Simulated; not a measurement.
## KCoBr3 (cubic perovskite) (Pm-3m): Hubbard U and Hund's J by constrained RPA

Aim: U, U′ and J for the Co d shell of KCoBr3 (cubic perovskite) (Pm-3m).

Main program and level: unnamed code; non-magnetic PBE, then constrained RPA, plane waves, PAW.

The structure was built from a prototype and need not be the compound's stable phase.

### Step 1. The starting structure

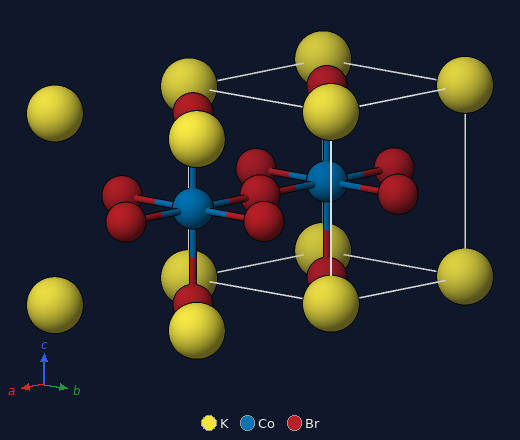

The starting structure, seen from a free direction (potassium yellow, cobalt blue, bromine red). 2×1×1 cells are drawn. Some periodic images of atoms are drawn too.

Structure file:

```cif
data_structure
_symmetry_space_group_name_H-M 'P 1'
_symmetry_Int_Tables_number 1
_cell_length_a 5.0438
_cell_length_b 5.0438
_cell_length_c 5.0438
_cell_angle_alpha 90.000
_cell_angle_beta 90.000
_cell_angle_gamma 90.000
_cell_volume 128.31
loop_
_atom_site_label
_atom_site_type_symbol
_atom_site_fract_x
_atom_site_fract_y
_atom_site_fract_z
_atom_site_occupancy
K1 K 0.00000 0.00000 0.00000 1
Co2 Co 0.50000 0.50000 0.50000 1
Br3 Br 0.50000 0.50000 0.00000 1
Br4 Br 0.50000 0.00000 0.50000 1
Br5 Br 0.00000 0.50000 0.50000 1
```

The structure was relaxed with PBE. The structure type comes from a generator and need not be one that this composition takes. The structure was generated from a model, not taken from a measurement. The runs that relaxed it are not among those shown. The program's search for lower electronic states was switched off, so nothing shows that the state found is the lowest. The default PAW set here is soft_2. Its files were made with PBE.

### Step 2. PBE bands and orbital weights

This step: DFT, PBE, plane waves, PAW.

input.yaml reads:

```yaml
crystal:
  lattice:
    - [0.0, -5.0437755, 0.0]
    - [0.0, 0.0, 5.0437755]
    - [-5.0437755, 0.0, 0.0]
  atoms:
    - { symbol: K, position: [0.0, 0.0, 0.0] }
    - { symbol: Co, position: [0.5, 0.5, 0.5] }
    - { symbol: Br, position: [0.5, 0.5, 0.0] }
    - { symbol: Br, position: [0.5, 0.0, 0.5] }
    - { symbol: Br, position: [0.0, 0.5, 0.5] }
kpoints:
  mp_grid: { grid: [6, 6, 6] }
  band_path:
    path:
      - [[0.0, 0.0, 0.0], [0.0, 0.5, 0.0], [0.5, 0.5, 0.0], [0.0, 0.0, 0.0], [0.5, 0.5, 0.5], [0.0, 0.5, 0.0]]
      - [[0.5, 0.5, 0.5], [0.5, 0.5, 0.0]]
    npoints: 10
hamiltonian:
  xc: pbe
scf:
  occupations: { method: gaussian, width: 0.08 }
  n_extra_bands: 19
  max_iter: 150
  lower_state_search: "off"
output:
  eigenvalues: true
  forces: true
  stress: true
  fatbands: true
  write_density: true
  write_potential: true
  elf: true
  volumetric_format: npy
```

Launch:

```console
> dft run input.yaml --threads 4 --pin off --max-ram 9216MiB --backend cpu --events-out ev --progress --plain --runs-dir out
```

Numbers of over 12 decimals in the logs are rounded to 6 here.

The program printed:

```text
scf.n_extra_bands = 19 over 24 filled bands (N_el = 47.0): the run solves 43 bands
Engine: dft, aarch64-unknown-linux-gnu
Pseudopotentials: kind: paw
Pseudopotential: K, paw, valence charge 9, recommended cutoff 420 eV (normal), K.paw
Pseudopotential: Co, paw, valence charge 17, recommended cutoff 420 eV (normal), Co.paw
Pseudopotential: Br, paw, valence charge 7, recommended cutoff 420 eV (normal), Br.paw
Functional definition: PBE
  parameter kappa = 0.804
  parameter beta = 0.066725
  exchange = pbe_x(kappa = kappa, mu = beta*pi^2/3)
  correlation = pbe_c(beta = beta)
Crystal: 5 atoms, lattice volume = 128.312 Å³
Basis set: ecut = 420 eV, 2517 PW (Γ), exchange–correlation on 72×72×72 points (8 copies of the dense FFT grid, shifted against one another)
Bands: 43, of which v1, the nominal top of the filled ones, is band 24 counted from 1 (23 counted from 0)
Symmetry: 48 space group operations
Space group: Pm-3m (ITA 221), of the structure as read, at distance tolerance 5.0e-5 Å
k-points: 20 of 216
Non-local potential: K, projectors of the file, l = 0: 3, l = 1: 2, l = 2: 2
Non-local potential: Co, projectors of the file, l = 0: 3, l = 1: 2, l = 2: 3, l = 3: 1
Non-local potential: Br, projectors of the file, l = 0: 2, l = 1: 2, l = 2: 2
PAW form: soft (Blöchl's): semilocal exchange-correlation on the pseudo side does not see the compensation charge
PAW one-centre angular grid: K, 110 points (default); XC on 64 Gauss nodes
PAW one-centre angular grid: Co, 590 points (default); XC on 64 Gauss nodes
PAW one-centre angular grid: Br, 110 points (default); XC on 64 Gauss nodes
Initial density: superposition of atomic densities (neutral atoms: chi_scale 0, normalization atom), corrected by the library's trained network
Initial wavefunctions: pseudopotential atomic-orbital guess
Functional: x = pbe(κ = 0.804, μ = 0.219515), c = pbe(β = 0.066725)
SCF iter   1: F=—  HF=-15016.999800 eV  |F-HF|=—  |Δ(HF+E_count)|=         —  Δρ=1.06e-2  dr2=3.90e-2  ethr=1.77e-3  ⟨swp⟩=6.4  Hψ=4188  notcnv=0  defer=150
preconditioner: auto → LDOS  [insulator: Δε(μ)=0.121 eV  Ē_g=14.240 eV  σ=0.080 eV  W_gap=0.58  n_scr=26 (ndim 8)  ℏωp=19.9 eV  f_vac=0.022  D(μ)=2.97/eV (n_scr^D=18)  ε∞_Penn≈3.0  β→1.0]
SCF iter   2: F=—  HF=-15016.997667 eV  |F-HF|=—  |Δ(HF+E_count)|=   2.13e-3  Δρ=3.28e-3  dr2=7.05e-3  ethr=8.30e-5  ⟨swp⟩=2.4  Hψ=1378  notcnv=0  defer=221
SCF iter   3: F=—  HF=-15016.996886 eV  |F-HF|=—  |Δ(HF+E_count)|=   7.82e-4  Δρ=1.95e-3  dr2=2.37e-3  ethr=1.50e-5  ⟨swp⟩=2.0  Hψ=1119  notcnv=0  defer=221
SCF iter   4: F=—  HF=-15016.996317 eV  |F-HF|=—  |Δ(HF+E_count)|=   5.68e-4  Δρ=4.35e-4  dr2=1.26e-4  ethr=5.05e-6  ⟨swp⟩=2.6  Hψ=914  notcnv=0  defer=221
SCF iter   5: F=—  HF=-15016.996267 eV  |F-HF|=—  |Δ(HF+E_count)|=   5.06e-5  Δρ=7.23e-5  dr2=1.13e-5  ethr=2.68e-7  ⟨swp⟩=2.0  Hψ=1086  notcnv=0  defer=221
SCF iter   6: F=—  HF=-15016.996270 eV  |F-HF|=—  |Δ(HF+E_count)|=   3.68e-6  Δρ=5.39e-5  dr2=3.82e-6  ethr=2.40e-8  ⟨swp⟩=2.3  Hψ=1051  notcnv=0  defer=221
SCF iter   7: F=-15016.996270 eV  HF=-15016.996270 eV  |F-HF|=8.60e-9  |Δ(HF+E_count)|=   5.30e-7  Δρ=4.10e-6  dr2=1.77e-8  ethr=2.13e-10  ⟨swp⟩=17.4  Hψ=7238  notcnv=0
SCF 1 converged in 7 iterations: F = -15016.996270 eV  dr2 = 1.77e-8
  greatest PAW one-centre occupation: 1.002 electrons in one spin orbital (limit 2), on the Co atom at site 1 (counted from 0), in its partial waves of l = 1
NSCF: frozen V_eff on 62 k-points
SCF converged after 7 iterations
Free energy (F): -15016.996270 eV
Harris-Foulkes:  -15016.996270 eV  (|F-HF|=8.60e-9)
Internal energy: -15016.984271 eV  (E = F + TS)
E sigma→0 (E₀):  -15016.990271 eV
Entropy (-TS):   -0.011998 eV (-2.400 meV/atom)
Fermi energy:    5.345053 eV
--- Per-component energies (eV) ---
  E_band       = -563.118424
  E_kinetic    = 1103.669161
  E_local      = -6046.230533  (includes V_loc(G=0)·N_el)
  E_nonlocal   = 689.637058
  E_hartree    = 2464.214315
  E_xc         = -1084.757522
  E_vxc        = -677.014076  (∫ρ·V_xc dr)
  E_paw        = -9042.737029  (= ΣΔE_a)
  E_vpaw       = -561.616682  (= ΣTr[D̂ρ^β])
  E_aug_tail   = 0.000118  (compensation charges beyond the density's cutoff)
  E_ewald      = -3100.779840
  E_smearing   = -0.011998  (= −TS)
  E_closure    = 0.000000  (closes the sum)
  Σ components = -15016.996270   (vs F -15016.996270, Δ=0.00e0)
--- Forces (eV/Å), atoms counted from 1 ---
  atom   1  K      0.00000000     0.00000000    -0.00000000
  atom   2  Co    -0.00000000     0.00000000     0.00000000
  atom   3  Br    -0.00000000     0.00000000    -0.00000000
  atom   4  Br    -0.00000000     0.00000000     0.00000000
  atom   5  Br    -0.00000000     0.00000000    -0.00000000
  max |Σ_I F_I| component: 2.67e-28 eV/Å
--- Stress (GPa, compression-positive) ---
        0.017710       0.000000       0.000000
        0.000000       0.017710      -0.000000
        0.000000       0.000000       0.017710
  P = ⅓ Tr σ = 0.0177 GPa (0.177 kbar)
--- Band table (eV; the first three rows and the last of 20) ---
  k-point 0: bands = [... 20 lower, 4.5398, 4.5398, 4.5398, 4.8003, 4.8003, 7.6683, 9.0670, 10.4765, ... 15 higher]
  k-point 1: bands = [... 20 lower, 4.5425, 4.8011, 4.8076, 4.8076, 5.1224, 8.2081, 9.5089, 10.6929, ... 15 higher]
  k-point 2: bands = [... 20 lower, 4.5478, 4.8023, 5.1152, 5.1152, 5.3573, 9.5599, 10.5195, 11.2195, ... 15 higher]
  k-point 19: bands = [... 20 lower, 5.2597, 5.2597, 5.2597, 7.2336, 7.2336, 9.8996, 10.7025, 10.7025, ... 15 higher]
```

The job ended after 5.1 s (4 threads of Arm Neoverse V2, shared host; peak memory 0.52 GiB; 18 s of CPU time).

Numbers from this step:

```
pressure : 0.01771 GPa
```

Electronic bands along the path, in eV, zero at the Fermi level:

```
    point  band 21  band 22  band 23  band 24  band 25  band 26  band 27  band 28
        Γ    -0.81    -0.81    -0.81    -0.54    -0.54     2.32     3.72     5.13
        X    -0.79    -0.54    -0.12    -0.12     0.07     5.53     5.84     5.87
        M    -0.34    -0.13    -0.13    -0.12     1.88     6.60     6.80     6.80
        Γ    -0.81    -0.81    -0.81    -0.54    -0.54     2.32     3.72     5.13
        R    -0.09    -0.09    -0.09     1.89     1.89     4.55     5.36     5.36
        X    -0.79    -0.54    -0.12    -0.12     0.07     5.53     5.84     5.87
jump to R    -0.09    -0.09    -0.09     1.89     1.89     4.55     5.36     5.36
        M    -0.34    -0.13    -0.13    -0.12     1.88     6.60     6.80     6.80
```

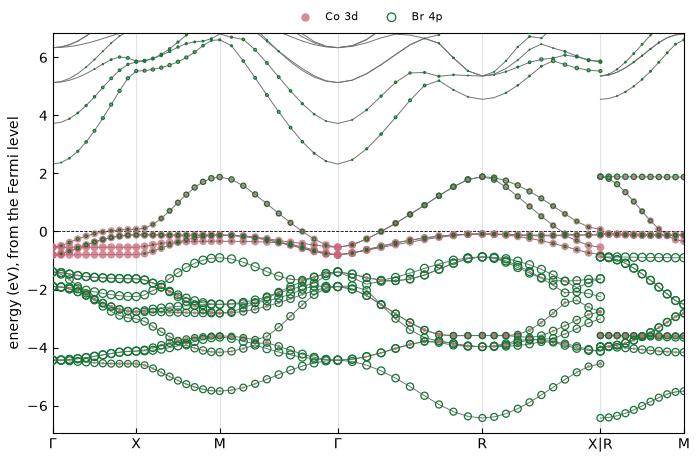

Electronic bands along the path; dots are coloured as in the legend, and their area grows with the weight.

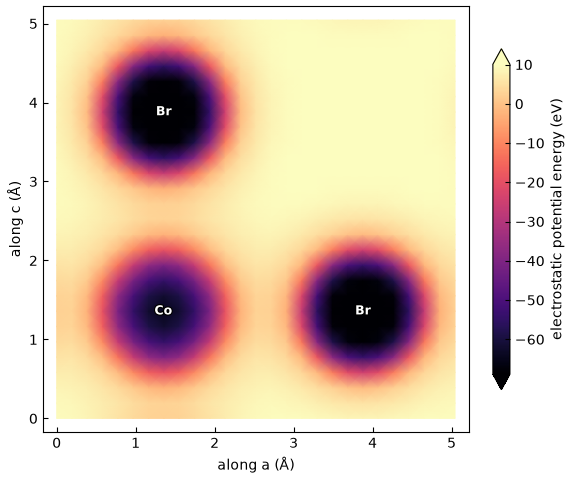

Electrostatic potential energy in the ac plane at fractional y = 0.500, with atoms of Co and Br within 0.2 Å of it. With pseudopotentials it is smooth inside the atoms' cores, unlike the true potential. The map starts off the cell's origin, so that atoms lie inside it.

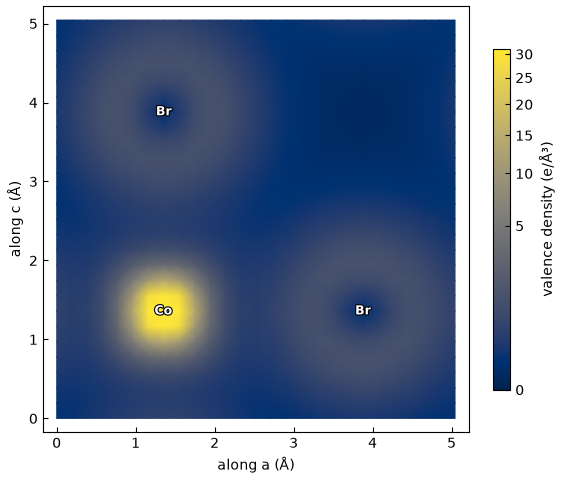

Valence density in the ac plane at fractional y = 0.500, with atoms of Co and Br within 0.2 Å of it. It is the smooth field of the valence electrons, not physical close to the nuclei. The map starts off the cell's origin, so that atoms lie inside it. The colour scale is stretched toward low values.

### Step 3. Constrained RPA: Co d, bands v4 to c1, 4×4×4 mesh, medium accuracy

Constrained RPA screens the interaction with every transition except those inside the target bands, which a later many-body model would treat itself.

This step: constrained RPA on PBE, plane waves, PAW.

input.yaml, the sections that differ from step 2:

```yaml
kpoints:
  mp_grid: { grid: [6, 6, 6] }
output:
  crpa:
    kmesh: [4, 4, 4]
    target_bands: [v4, c1]
    projections: [{ species: Co, l: d, shell: 3 }]
  local_orbitals:
    kmesh: [8, 8, 8]
    orbitals: [{ species: Co, l: d, shell: 3 }]
    window: { bands: [v4, c1] }
    seedname: lo
# crystal, hamiltonian, scf: as in step 2
```

The program printed:

```text
[...]
Crystal: 5 atoms, lattice volume = 128.312 Å³
Basis set: ecut = 420 eV, 2517 PW (Γ)
Bands: 43, of which v1, the nominal top of the filled ones, is band 24 counted from 1 (23 counted from 0)
Symmetry: 48 space group operations
[...]
k-points: 20 of 216
[...]
SCF iter   1: F=—  HF=-15016.999849 eV  |F-HF|=—  |Δ(HF+E_count)|=         —  Δρ=1.06e-2  dr2=3.90e-2  ethr=1.77e-3  ⟨swp⟩=6.4  Hψ=4188  notcnv=0  defer=150
[...]
SCF iter   7: F=-15016.996296 eV  HF=-15016.996296 eV  |F-HF|=1.75e-8  |Δ(HF+E_count)|=   4.80e-7  Δρ=4.49e-6  dr2=2.46e-8  ethr=2.13e-10  ⟨swp⟩=11.0  Hψ=4685  notcnv=0
SCF 1 converged in 7 iterations: F = -15016.996296 eV  dr2 = 2.46e-8
[...]
NSCF: frozen V_eff on 38 k-points
[...]
cRPA screening: q 1/64
cRPA screening: q 2/64
cRPA screening: q 8/64 (q-point 3)
cRPA screening: q 11/64 (q-point 6)
cRPA screening: q 23/64 (q-point 7)
cRPA screening: q 35/64 (q-point 11)
cRPA screening: q 38/64 (q-point 22)
cRPA screening: q 46/64 (q-point 23)
cRPA screening: q 58/64 (q-point 27)
cRPA screening: q 64/64 (q-point 43)
SCF converged after 7 iterations
Free energy (F): -15016.996296 eV
[...]
Internal energy: -15016.984293 eV  (E = F + TS)
E sigma→0 (E₀):  -15016.990295 eV
Entropy (-TS):   -0.012003 eV (-2.401 meV/atom)
Fermi energy:    5.345107 eV
[...]
--- Band table (eV; the first three rows and the last of 20) ---
  k-point 0: bands = [... 20 lower, 4.5398, 4.5398, 4.5398, 4.8004, 4.8004, 7.6682, 9.0672, 10.4766, ... 15 higher]
  k-point 1: bands = [... 20 lower, 4.5425, 4.8011, 4.8077, 4.8077, 5.1224, 8.2080, 9.5090, 10.6931, ... 15 higher]
  k-point 2: bands = [... 20 lower, 4.5479, 4.8023, 5.1153, 5.1153, 5.3574, 9.5599, 10.5196, 11.2196, ... 15 higher]
  k-point 19: bands = [... 20 lower, 5.2598, 5.2598, 5.2598, 7.2337, 7.2337, 9.8997, 10.7024, 10.7024, ... 15 higher]
--- cRPA (band scheme, projected local orbitals): target bands 21..25 (1-based), 5 Wannier function(s), 4×4×4 mesh, 50 bands' worth read of 55 solved, ecut_chi 136.0 eV, v(q+G=0) probe_charge, pair densities all_electron ---
  bands read: the sum over 50 bands ends inside a degenerate multiplet in 7 slots, whose members it reads at an even weight; the widest, k=0: bands 50 to 52 (counted from 1) at 1/3 each
  χ-basis size per q: N_G = 446..480
  window electrons = 7.0000, filled by tetrahedron_uncorrected; constrained ε̄⁻¹(q = 0, 0) head = 0.245035; min gauge Gram eig = 0.5696
  Kanamori averages over each shell's own Wannier functions (sites counted from 0, functions from 1):
    Site 1, 3D, 5 of 5 d orbitals (Wannier functions 1, 2, 3, 4, 5; wannier90's mr 1, 2, 3, 4, 5):
      screened: U = 3.7388 eV, U' = 2.7757 eV, J = 0.4758 eV
      screened d-shell averages: U_bar = F0 = 2.9683 eV, J_bar = 0.6684 eV
      screened, to within: U = 4.0e-3 eV, U' = 4.0e-3 eV, J = 6.4e-4 eV
      screened d-shell averages, to within: U_bar = 3.0e-3 eV, J_bar = 8.9e-4 eV
      bare: V = 18.5692 eV, V' = 17.2883 eV, J = 0.6051 eV
      bare d-shell averages: V_bar = F0 = 17.5444 eV, J_bar = 0.8613 eV
  Hermiticity witness max|P − P†| over intra, direct and exchange elements: 1.07e-14 eV (screened), 3.55e-15 eV (bare)
  Reality witness max|Im| over intra, direct and exchange elements: 1.65e-18 eV (screened), 2.95e-19 eV (bare)
```

Run time: 2.9 min. Hardware: 4 threads; peak memory 0.8 GiB.

This step gave:

```
U                                                 : 3.739 eV
U prime (inter-orbital)                           : 2.776 eV
J                                                 : 0.4758 eV
bare V                                            : 18.57 eV
bare J                                            : 0.6051 eV
stated bound on U                                 : 0.003960 eV
U over bare V                                     : 0.2013
electrons in the window                           : 7.000
head of the constrained inverse dielectric matrix : 0.2450
least eigenvalue of the projection's overlap      : 0.5696
target functions                                  : 5
bands in the sums                                 : 50
r.m.s. miss of the model bands                    : 0.001864 eV
width of the target bands                         : 2.694 eV
weight of the projected orbitals in the window    : 0.8172
```

On the Co d shell, screening brings the on-site interaction from 18.6 eV down to U = 3.74 eV.

Kanamori averages over each shell's functions. Crpa shells, by row:

```
site  element  shell  orbitals  U (eV)  U' (eV)  J (eV)  bare V (eV)  bare V' (eV)  bare J (eV)  bound on U (eV)
   2       Co     3D         5   3.739    2.776  0.4758        18.57         17.29       0.6051          0.00396
```

Density-density elements U_iijj, eV. U matrix, by row:

```
   orbital  Co2 dz2  Co2 dxz  Co2 dyz  Co2 dx2-y2  Co2 dxy
   Co2 dz2    3.326    2.895    2.895       2.339    2.541
   Co2 dxz    2.895    4.014    2.918       2.659    2.918
   Co2 dyz    2.895    2.918    4.014       2.659    2.918
Co2 dx2-y2    2.339    2.659    2.659       3.326    3.013
   Co2 dxy    2.541    2.918    2.918       3.013    4.014
```

Exchange elements U_ijji, eV. J matrix, by row:

```
   orbital  Co2 dz2  Co2 dxz  Co2 dyz  Co2 dx2-y2  Co2 dxy
   Co2 dz2        -    0.375    0.375       0.493    0.554
   Co2 dxz    0.375        -    0.553       0.494    0.553
   Co2 dyz    0.375    0.553        -       0.494    0.553
Co2 dx2-y2    0.493    0.494    0.494           -    0.315
   Co2 dxy    0.554    0.553    0.553       0.315        -
```

Projected local orbitals of the target window. Electronic bands along the path, in eV, zero at the Fermi level; # counts the bands kept:

```
    point     #1     #2     #3     #4     #5
        Γ  -0.81  -0.81  -0.81  -0.54  -0.54
        X  -0.79  -0.54  -0.12  -0.12   0.07
        M  -0.34  -0.13  -0.13  -0.12   1.88
        Γ  -0.81  -0.81  -0.81  -0.54  -0.54
        R  -0.09  -0.09  -0.09   1.89   1.89
        X  -0.79  -0.54  -0.12  -0.12   0.07
jump to R  -0.09  -0.09  -0.09   1.89   1.89
        M  -0.34  -0.13  -0.13  -0.12   1.88
```

The same for Kohn-Sham, solved directly:

```
point     #1     #2     #3     #4     #5
    Γ  -0.81  -0.81  -0.81  -0.54  -0.54
    X  -0.79  -0.54  -0.12  -0.12   0.07
    M  -0.34  -0.13  -0.13  -0.12   1.88
    Γ  -0.81  -0.81  -0.81  -0.54  -0.54
    R  -0.09  -0.09  -0.09   1.89   1.89
    X  -0.79  -0.54  -0.12  -0.12   0.07
    R  -0.09  -0.09  -0.09   1.89   1.89
    M  -0.34  -0.13  -0.13  -0.12   1.88
```

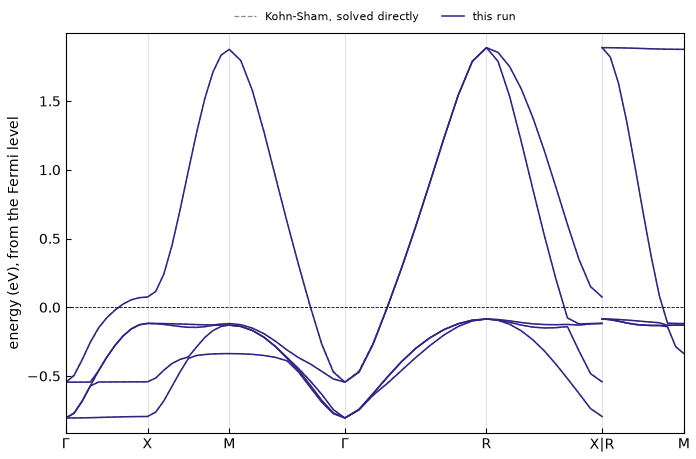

Electronic bands along the path; dashed: Kohn-Sham, solved directly.

Onsite levels, by row:

```
   orbital  level less Fermi level (eV)
   Co2 dz2                       0.4514
   Co2 dxz                      -0.2766
   Co2 dyz                      -0.2766
Co2 dx2-y2                       0.4514
   Co2 dxy                      -0.2766
```

Largest distinct elements between sites. Hoppings, by row:

```
      from          to    cell  distance (Å)   t (eV)
   Co2 dz2     Co2 dz2  0 -1 0         5.044  -0.3785
Co2 dx2-y2  Co2 dx2-y2  -1 0 0         5.044  -0.2857
Co2 dx2-y2     Co2 dz2   1 0 0         5.044  -0.1608
   Co2 dz2     Co2 dz2   0 0 1         5.044  -0.1001
Co2 dx2-y2  Co2 dx2-y2  -1 0 1         7.133   0.0774
   Co2 dxy     Co2 dxy  -1 0 0         5.044  -0.0713
   Co2 dz2     Co2 dz2   0 1 1         7.133   0.0512
Co2 dx2-y2     Co2 dz2  0 1 -1         7.133  -0.0454
   Co2 dxy     Co2 dxy  1 0 -1         7.133  -0.0397
   Co2 dz2     Co2 dz2   0 2 0         10.09  -0.0347
   Co2 dz2     Co2 dz2  -1 0 1         7.133  -0.0274
Co2 dx2-y2  Co2 dx2-y2  0 0 -2         10.09  -0.0259
```

(Part 1 of 2 ends here.)

[Paths, hosts, dates, memory and timing lines, banners, echoed tables and standing remarks are left out of the program output.]

[Logs are printed without paths, hosts, clocks, repeated set-up lines and the standing remarks that a program may print on its own settings, such as how far it seeks lower states.]

[Runs of the session that timed out or met a known fault of the program may be left out.]

[Hosts, paths, dates, database ids (printed as entryN), source tags and the programs' standing remarks are cut or masked in the printed files.]
